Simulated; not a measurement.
**C₇H₁₈O₄Ti: geometry relaxation (part 4 of 4)**

The same run, continued: C₇H₁₈O₄Ti (Ti(OtBu)(OMe)3); RKS PBE-D4/def2-SVP. The geometry: GFN2-xTB start.

### Trajectory as extended XYZ, continued
```
30
Properties=species:S:1:pos:R:3:forces:R:3 step=29 energy=-38823.18953
Ti   -0.4842    0.2892   -0.9202   -0.0016  -0.0072   0.0023
O    -0.4066   -0.2378    0.8030    0.0101  -0.0168   0.0078
C     0.5233   -0.7681    1.7481    0.0113   0.0083   0.0362
C     1.7832    0.1137    1.7518    0.0009  -0.0089  -0.0260
C    -0.1645   -0.7458    3.1205   -0.0188  -0.0018  -0.0026
C     0.8679   -2.2061    1.3284    0.0010   0.0129  -0.0164
H     2.5367   -0.2614    2.4739   -0.0042  -0.0003  -0.0021
H     2.2385    0.1241    0.7407    0.0076   0.0062  -0.0002
H     1.5242    1.1556    2.0298   -0.0028  -0.0024  -0.0001
H    -0.4380    0.2927    3.3947   -0.0017  -0.0010   0.0022
H     0.5004   -1.1545    3.9083   -0.0004   0.0013  -0.0064
H    -1.0923   -1.3509    3.0917   -0.0029   0.0005   0.0069
H     1.3220   -2.2022    0.3170    0.0008  -0.0071  -0.0026
H    -0.0496   -2.8271    1.2966    0.0014   0.0020   0.0000
H     1.5838   -2.6726    2.0352   -0.0038   0.0077  -0.0012
O     1.0396   -0.1830   -1.7566    0.1042  -0.0373  -0.1380
C     1.7662   -0.6250   -2.8650   -0.0948   0.0344   0.0691
H     1.1474   -1.2702   -3.5346    0.0291   0.0423   0.0378
H     2.6500   -1.2219   -2.5412   -0.0147   0.0041   0.0056
H     2.1450    0.2346   -3.4681   -0.0254  -0.0394   0.0288
O    -0.6874    2.0796   -0.9542    0.0028   0.0024   0.0057
C    -0.7799    3.1934   -0.1175   -0.0024  -0.0020  -0.0030
H    -0.8445    2.8991    0.9565   -0.0003   0.0008   0.0007
H    -1.6851    3.7955   -0.3620    0.0024  -0.0011   0.0008
H     0.1064    3.8585   -0.2390   -0.0016  -0.0004   0.0009
O    -1.9225   -0.4383   -1.7321   -0.1735   0.0643  -0.1239
C    -3.0511   -0.0473   -2.4683    0.1050  -0.0885   0.0960
H    -3.9888   -0.3729   -1.9566    0.0658   0.0203  -0.0348
H    -3.0445   -0.5110   -3.4833    0.0064   0.0139   0.0507
H    -3.0953    1.0600   -2.5972    0.0000  -0.0072   0.0058
30
Properties=species:S:1:pos:R:3:forces:R:3 step=31 energy=-38823.19268
Ti   -0.4841    0.3080   -0.9067   -0.0182  -0.0076   0.0079
O    -0.4082   -0.2478    0.8077   -0.0010  -0.0004  -0.0031
C     0.5334   -0.7650    1.7489    0.0080   0.0083  -0.0158
C     1.7829    0.1315    1.7425   -0.0029   0.0050   0.0038
C    -0.1491   -0.7501    3.1242   -0.0009  -0.0116  -0.0019
C     0.8935   -2.1977    1.3244   -0.0081  -0.0019   0.0158
H     2.5453   -0.2339    2.4603   -0.0032   0.0008  -0.0022
H     2.2324    0.1475    0.7289   -0.0003   0.0001   0.0003
H     1.5126    1.1702    2.0222    0.0021  -0.0021  -0.0007
H    -0.4357    0.2847    3.3994    0.0038  -0.0036  -0.0050
H     0.5254   -1.1489    3.9088   -0.0017   0.0011  -0.0014
H    -1.0687   -1.3680    3.1012    0.0024   0.0024   0.0016
H     1.3425   -2.1892    0.3107   -0.0008   0.0060   0.0029
H    -0.0166   -2.8298    1.2974    0.0028  -0.0004  -0.0009
H     1.6184   -2.6552    2.0277    0.0005  -0.0024  -0.0014
O     1.0415   -0.1463   -1.7514    0.1171  -0.0589  -0.1519
C     1.7126   -0.6786   -2.8573   -0.1030   0.0622   0.1115
H     1.0409   -1.3171   -3.4791    0.0218   0.0249   0.0169
H     2.5717   -1.3075   -2.5282   -0.0110   0.0060   0.0014
H     2.1182    0.1321   -3.5077   -0.0157  -0.0323   0.0224
O    -0.6931    2.0985   -0.9196    0.0024   0.0102   0.0103
C    -0.8081    3.2032   -0.0735    0.0036  -0.0058  -0.0067
H    -0.8854    2.8986    0.9970   -0.0002  -0.0003  -0.0025
H    -1.7151    3.7995   -0.3253    0.0007  -0.0007   0.0009
H     0.0737    3.8777   -0.1759   -0.0048  -0.0039   0.0013
O    -1.9118   -0.4216   -1.7359   -0.0840   0.0404  -0.0707
C    -3.0059   -0.0287   -2.5174    0.0828  -0.0508   0.0651
H    -3.9625   -0.3643   -2.0532    0.0163   0.0057  -0.0091
H    -2.9500   -0.4816   -3.5345   -0.0037   0.0085   0.0145
H    -3.0507    1.0796   -2.6356   -0.0048   0.0009  -0.0034
30
Properties=species:S:1:pos:R:3:forces:R:3 step=32 energy=-38823.19408
Ti   -0.4803    0.3258   -0.9026   -0.0265  -0.0046   0.0061
O    -0.4079   -0.2528    0.8048    0.0055   0.0021  -0.0095
C     0.5411   -0.7605    1.7441   -0.0242  -0.0258  -0.0085
C     1.7826    0.1473    1.7339   -0.0084  -0.0058   0.0223
C    -0.1400   -0.7551    3.1200    0.0144   0.0296   0.0087
C     0.9111   -2.1911    1.3216    0.0124   0.0050  -0.0163
H     2.5494   -0.2123    2.4497    0.0013   0.0032  -0.0010
H     2.2302    0.1685    0.7195   -0.0067  -0.0057  -0.0001
H     1.5042    1.1834    2.0154    0.0001  -0.0021  -0.0001
H    -0.4323    0.2777    3.3964   -0.0044  -0.0011   0.0083
H     0.5392   -1.1498    3.9027   -0.0021   0.0019   0.0002
H    -1.0557   -1.3788    3.0992    0.0093   0.0017  -0.0109
H     1.3614   -2.1776    0.3086    0.0025  -0.0087  -0.0031
H     0.0059   -2.8302    1.2926    0.0030   0.0068   0.0012
H     1.6390   -2.6438    2.0250   -0.0011   0.0026  -0.0014
O     1.0493   -0.1143   -1.7503    0.1417  -0.0963  -0.1921
C     1.6777   -0.7191   -2.8465   -0.0955   0.0883   0.1017
H     0.9662   -1.3460   -3.4370    0.0405   0.0502   0.0328
H     2.5110   -1.3782   -2.5077   -0.0292   0.0221   0.0053
H     2.1139    0.0490   -3.5305   -0.0428  -0.0624   0.0522
O    -0.6936    2.1161   -0.8966    0.0034   0.0087   0.0124
C    -0.8274    3.2110   -0.0404    0.0062  -0.0098  -0.0044
H    -0.9172    2.8946    1.0258    0.0006   0.0010  -0.0056
H    -1.7349    3.8040   -0.2979    0.0016  -0.0002   0.0002
H     0.0515    3.8922   -0.1235   -0.0086  -0.0061   0.0009
O    -1.8963   -0.4064   -1.7494   -0.0231   0.0206  -0.0298
C    -2.9773   -0.0177   -2.5470    0.0119  -0.0282   0.0176
H    -3.9396   -0.3687   -2.1061    0.0201   0.0065  -0.0085
H    -2.8977   -0.4583   -3.5684   -0.0002   0.0074   0.0220
H    -3.0337    1.0912   -2.6554   -0.0016  -0.0010  -0.0006
30
Properties=species:S:1:pos:R:3:forces:R:3 step=34 energy=-38823.19658
Ti   -0.4679    0.3471   -0.9101   -0.0218  -0.0089   0.0084
O    -0.4019   -0.2510    0.7909    0.0125   0.0001   0.0004
C     0.5458   -0.7559    1.7328    0.0061   0.0079   0.0096
C     1.7822    0.1585    1.7326   -0.0005  -0.0001  -0.0175
C    -0.1379   -0.7543    3.1074   -0.0137  -0.0108  -0.0058
C     0.9273   -2.1827    1.3071   -0.0013   0.0041   0.0032
H     2.5482   -0.1978    2.4509   -0.0033  -0.0022  -0.0003
H     2.2334    0.1836    0.7199    0.0048   0.0053   0.0006
H     1.4967    1.1924    2.0148   -0.0002   0.0002  -0.0004
H    -0.4405    0.2755    3.3841    0.0020  -0.0021  -0.0033
H     0.5414   -1.1442    3.8923    0.0007   0.0001  -0.0029
H    -1.0478   -1.3860    3.0817   -0.0039   0.0007   0.0058
H     1.3824   -2.1653    0.2962   -0.0005   0.0020   0.0024
H     0.0263   -2.8271    1.2731   -0.0007  -0.0002  -0.0009
H     1.6546   -2.6324    2.0130    0.0004  -0.0004  -0.0004
O     1.0689   -0.0789   -1.7560    0.0856  -0.0667  -0.1230
C     1.6562   -0.7562   -2.8309   -0.0677   0.0761   0.0903
H     0.9087   -1.3638   -3.3942    0.0225   0.0144   0.0114
H     2.4560   -1.4445   -2.4709   -0.0166   0.0122  -0.0094
H     2.1249   -0.0378   -3.5445   -0.0154  -0.0344   0.0298
O    -0.6854    2.1367   -0.8826    0.0023   0.0064   0.0087
C    -0.8411    3.2174   -0.0123    0.0027  -0.0080  -0.0050
H    -0.9449    2.8845    1.0475    0.0004   0.0000  -0.0038
H    -1.7489    3.8076   -0.2752    0.0000   0.0000   0.0007
H     0.0336    3.9061   -0.0719   -0.0029  -0.0025   0.0010
O    -1.8707   -0.3892   -1.7743    0.0133   0.0118   0.0011
C    -2.9626   -0.0123   -2.5601   -0.0142  -0.0105  -0.0056
H    -3.9156   -0.3868   -2.1190    0.0125   0.0052  -0.0040
H    -2.8799   -0.4397   -3.5865   -0.0027   0.0067   0.0101
H    -3.0414    1.0966   -2.6559   -0.0004  -0.0065  -0.0011
30
Properties=species:S:1:pos:R:3:forces:R:3 step=35 energy=-38823.19783
Ti   -0.4526    0.3682   -0.9193   -0.0144  -0.0055   0.0077
O    -0.3923   -0.2463    0.7760   -0.0104   0.0031  -0.0205
C     0.5514   -0.7495    1.7222   -0.0010   0.0077  -0.0329
C     1.7830    0.1713    1.7283   -0.0005   0.0033   0.0282
C    -0.1433   -0.7561    3.0914    0.0202  -0.0005   0.0027
C     0.9431   -2.1724    1.2932   -0.0093  -0.0048   0.0080
H     2.5468   -0.1849    2.4489    0.0068   0.0043   0.0012
H     2.2399    0.2042    0.7182   -0.0092  -0.0084   0.0018
H     1.4911    1.2024    2.0139    0.0018   0.0016   0.0011
H    -0.4508    0.2717    3.3699    0.0017  -0.0004  -0.0028
H     0.5330   -1.1460    3.8788   -0.0022  -0.0011   0.0059
H    -1.0511   -1.3906    3.0589    0.0043  -0.0012  -0.0069
H     1.4075   -2.1492    0.2865   -0.0025   0.0052   0.0048
H     0.0447   -2.8198    1.2481    0.0027  -0.0037  -0.0006
H     1.6660   -2.6225    2.0034   -0.0005  -0.0010   0.0003
O     1.0915   -0.0453   -1.7624    0.0636  -0.0674  -0.0935
C     1.6385   -0.7890   -2.8140    0.0034   0.0518   0.0416
H     0.8592   -1.3725   -3.3592    0.0111   0.0239   0.0042
H     2.3997   -1.5118   -2.4354   -0.0318   0.0335   0.0041
H     2.1491   -0.1211   -3.5488   -0.0403  -0.0414   0.0412
O    -0.6727    2.1569   -0.8716    0.0004   0.0112   0.0102
C    -0.8508    3.2227    0.0130    0.0065  -0.0093   0.0002
H    -0.9695    2.8720    1.0658    0.0022   0.0021  -0.0093
H    -1.7586    3.8104   -0.2551    0.0013   0.0001  -0.0006
H     0.0198    3.9185   -0.0211   -0.0090  -0.0078  -0.0001
O    -1.8415   -0.3718   -1.8017    0.0094   0.0100   0.0041
C    -2.9535   -0.0111   -2.5660   -0.0181   0.0113   0.0006
H    -3.8914   -0.4082   -2.1129    0.0085   0.0016  -0.0038
H    -2.8789   -0.4271   -3.5971    0.0009  -0.0046  -0.0009
H    -3.0572    1.0968   -2.6520    0.0044  -0.0134   0.0037
30
Properties=species:S:1:pos:R:3:forces:R:3 step=37 energy=-38823.19848
Ti   -0.4445    0.3800   -0.9262   -0.0080  -0.0072   0.0043
O    -0.3862   -0.2412    0.7663    0.0044   0.0039   0.0003
C     0.5546   -0.7449    1.7151    0.0003  -0.0059   0.0031
C     1.7845    0.1781    1.7323   -0.0035   0.0008  -0.0023
C    -0.1446   -0.7581    3.0820   -0.0032   0.0004  -0.0022
C     0.9501   -2.1664    1.2852    0.0021   0.0001  -0.0010
H     2.5461   -0.1782    2.4553   -0.0015  -0.0007   0.0001
H     2.2454    0.2137    0.7242    0.0005   0.0012   0.0003
H     1.4891    1.2079    2.0190    0.0009  -0.0004  -0.0005
H    -0.4565    0.2678    3.3624   -0.0001  -0.0004   0.0005
H     0.5288   -1.1490    3.8715    0.0002   0.0005  -0.0011
H    -1.0502   -1.3953    3.0426    0.0005   0.0011   0.0003
H     1.4202   -2.1396    0.2814   -0.0001   0.0001   0.0008
H     0.0535   -2.8158    1.2335    0.0010   0.0020   0.0000
H     1.6699   -2.6169    1.9983    0.0003  -0.0005  -0.0008
O     1.1023   -0.0299   -1.7688    0.0254  -0.0306  -0.0515
C     1.6296   -0.8042   -2.8070    0.0017   0.0325   0.0246
H     0.8334   -1.3660   -3.3507    0.0200   0.0070   0.0097
H     2.3637   -1.5462   -2.4122   -0.0265   0.0235  -0.0204
H     2.1645   -0.1630   -3.5473   -0.0209  -0.0315   0.0359
O    -0.6652    2.1682   -0.8691    0.0014   0.0085   0.0055
C    -0.8540    3.2254    0.0236    0.0066  -0.0062  -0.0012
H    -0.9792    2.8648    1.0721    0.0005   0.0024  -0.0063
H    -1.7617    3.8125   -0.2465    0.0000   0.0002   0.0008
H     0.0144    3.9242    0.0021   -0.0061  -0.0045   0.0005
O    -1.8287   -0.3618   -1.8134    0.0026   0.0086  -0.0003
C    -2.9514   -0.0124   -2.5678   -0.0019   0.0000   0.0044
H    -3.8811   -0.4179   -2.1054    0.0042   0.0029  -0.0019
H    -2.8817   -0.4303   -3.5984   -0.0012   0.0014  -0.0009
H    -3.0653    1.0942   -2.6540    0.0002  -0.0090  -0.0007
30
Properties=species:S:1:pos:R:3:forces:R:3 step=38 energy=-38823.19870
Ti   -0.4431    0.3827   -0.9269   -0.0022  -0.0048   0.0029
O    -0.3841   -0.2389    0.7653   -0.0015  -0.0002  -0.0050
C     0.5555   -0.7441    1.7143    0.0007   0.0074  -0.0055
C     1.7844    0.1801    1.7339   -0.0009  -0.0011   0.0070
C    -0.1460   -0.7594    3.0800    0.0048  -0.0035   0.0005
C     0.9532   -2.1643    1.2821   -0.0029  -0.0005   0.0025
H     2.5451   -0.1768    2.4576    0.0017   0.0012   0.0000
H     2.2470    0.2179    0.7267   -0.0015  -0.0015  -0.0002
H     1.4879    1.2093    2.0218    0.0001  -0.0001   0.0002
H    -0.4588    0.2659    3.3615    0.0010  -0.0003  -0.0015
H     0.5266   -1.1511    3.8697   -0.0009  -0.0003   0.0016
H    -1.0513   -1.3970    3.0385    0.0005  -0.0003  -0.0011
H     1.4244   -2.1352    0.2789   -0.0001   0.0018   0.0004
H     0.0571   -2.8142    1.2279    0.0003  -0.0010  -0.0004
H     1.6724   -2.6157    1.9951   -0.0001   0.0002   0.0000
O     1.1032   -0.0274   -1.7706    0.0052  -0.0091  -0.0166
C     1.6267   -0.8070   -2.8050   -0.0056   0.0119   0.0143
H     0.8284   -1.3621   -3.3516    0.0030   0.0015  -0.0002
H     2.3513   -1.5555   -2.4084   -0.0012  -0.0006  -0.0018
H     2.1706   -0.1728   -3.5426   -0.0023  -0.0041   0.0032
O    -0.6621    2.1711   -0.8690    0.0019   0.0032   0.0011
C    -0.8532    3.2263    0.0251   -0.0003  -0.0028  -0.0011
H    -0.9803    2.8638    1.0726    0.0003   0.0004   0.0003
H    -1.7607    3.8135   -0.2454   -0.0005   0.0007   0.0000
H     0.0146    3.9256    0.0067    0.0000   0.0000   0.0000
O    -1.8269   -0.3590   -1.8142   -0.0022   0.0061  -0.0032
C    -2.9516   -0.0138   -2.5676    0.0029  -0.0053   0.0031
H    -3.8797   -0.4186   -2.1020    0.0006   0.0005  -0.0006
H    -2.8834   -0.4352   -3.5969   -0.0006   0.0003   0.0008
H    -3.0671    1.0920   -2.6577   -0.0002   0.0003  -0.0006
```

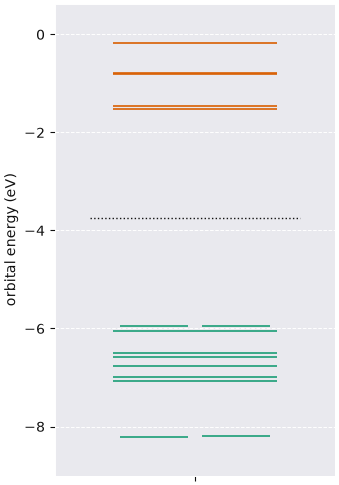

Figure 1. Orbital energies near the frontier; the dotted line parts filled from empty levels, and levels within 0.02 eV of each other stand side by side. Highest filled −5.95 eV, lowest empty −1.53 eV, 4.42 eV apart.

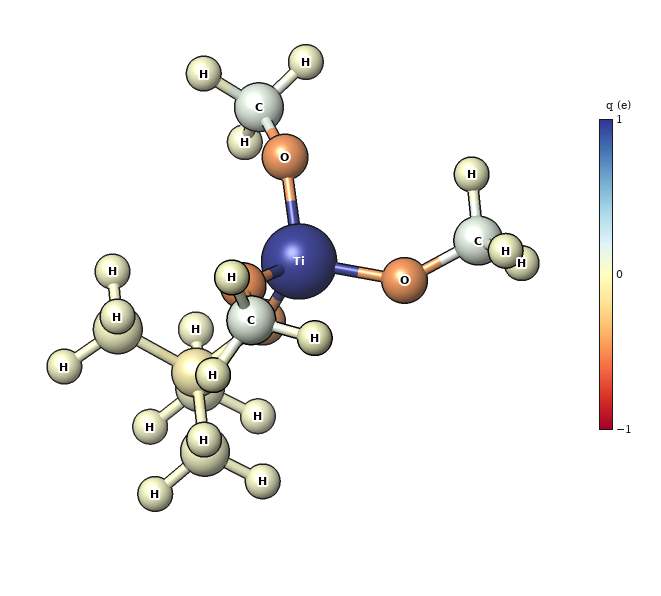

Figure 2. Mulliken charges, as the colour of each atom (ball-and-stick view, seen at a tilt; Mulliken charges depend strongly on the basis). By element: Ti +0.99, O −0.47 to −0.45, C −0.09 to +0.14 and H +0.02 to +0.04 e.

This output came from the following input.

### Input file
```yaml
crystal:
  periodic: [false, false, false]
  atoms:
    - {symbol: Ti, position_ang: [-0.110310, 0.255850, -0.847920]}
    - {symbol: O, position_ang: [-0.395790, 0.243830, 0.857570]}
    - {symbol: C, position_ang: [0.310640, -0.646120, 1.668240]}
    - {symbol: C, position_ang: [1.755570, -0.135660, 1.820130]}
    - {symbol: C, position_ang: [-0.375060, -0.726490, 3.042850]}
    - {symbol: C, position_ang: [0.312090, -2.034350, 0.995320]}
    - {symbol: H, position_ang: [2.354650, -0.827620, 2.408230]}
    - {symbol: H, position_ang: [2.190790, -0.023280, 0.821290]}
    - {symbol: H, position_ang: [1.746940, 0.836330, 2.313740]}
    - {symbol: H, position_ang: [-0.415980, 0.265490, 3.487380]}
    - {symbol: H, position_ang: [0.168670, -1.393250, 3.706710]}
    - {symbol: H, position_ang: [-1.392970, -1.090950, 2.921470]}
    - {symbol: H, position_ang: [0.845550, -1.967260, 0.038310]}
    - {symbol: H, position_ang: [-0.720630, -2.335410, 0.801050]}
    - {symbol: H, position_ang: [0.789100, -2.776870, 1.633190]}
    - {symbol: O, position_ang: [1.479030, -0.182350, -1.433390]}
    - {symbol: C, position_ang: [1.713770, -0.056030, -2.799950]}
    - {symbol: H, position_ang: [1.025350, -0.702960, -3.371080]}
    - {symbol: H, position_ang: [2.748460, -0.360300, -3.023540]}
    - {symbol: H, position_ang: [1.575860, 0.989950, -3.124720]}
    - {symbol: O, position_ang: [-0.428040, 1.882210, -1.366310]}
    - {symbol: C, position_ang: [-0.574560, 3.021540, -0.585420]}
    - {symbol: H, position_ang: [-1.030230, 2.775320, 0.389610]}
    - {symbol: H, position_ang: [-1.220080, 3.747060, -1.105050]}
    - {symbol: H, position_ang: [0.405880, 3.496710, -0.410880]}
    - {symbol: O, position_ang: [-1.260440, -0.794120, -1.645770]}
    - {symbol: C, position_ang: [-2.596920, -0.435440, -1.770020]}
    - {symbol: H, position_ang: [-3.061690, -0.302950, -0.775570]}
    - {symbol: H, position_ang: [-3.142100, -1.228520, -2.306160]}
    - {symbol: H, position_ang: [-2.697570, 0.505620, -2.339340]}
basis:
  gaussian: {orbitals: def2-SVP}
hamiltonian: {xc: pbe, dispersion: d4}
scf: {lower_state_search: "off"}
output: {orbitals: {seedname: orbitals}}
relax: {f_tol: 0.03, max_steps: 70}
```

Run as:
```bash
dft run in.yaml --threads 4 --pin off --events-out ev --progress --plain --max-ram 6963MiB
```

### Summary

| quantity | value |
| --- | --- |
| outcome | converged |
| total energy | −38823.1988 eV |
| mean-field energy | −38822.4193 eV |
| dispersion energy | −0.7795 eV |
| HOMO | −5.95 eV |
| LUMO | −1.53 eV |
| largest force (length of the vector) at the end | 0.020 eV/Å |
| dipole moment | 0.11 D |
| hardware | 4 threads of Arm Neoverse V2, 23 GiB of memory available, shared host |
| wall time | 2.9 min (CPU time 11 min) |
| peak memory | 0.58 GiB |
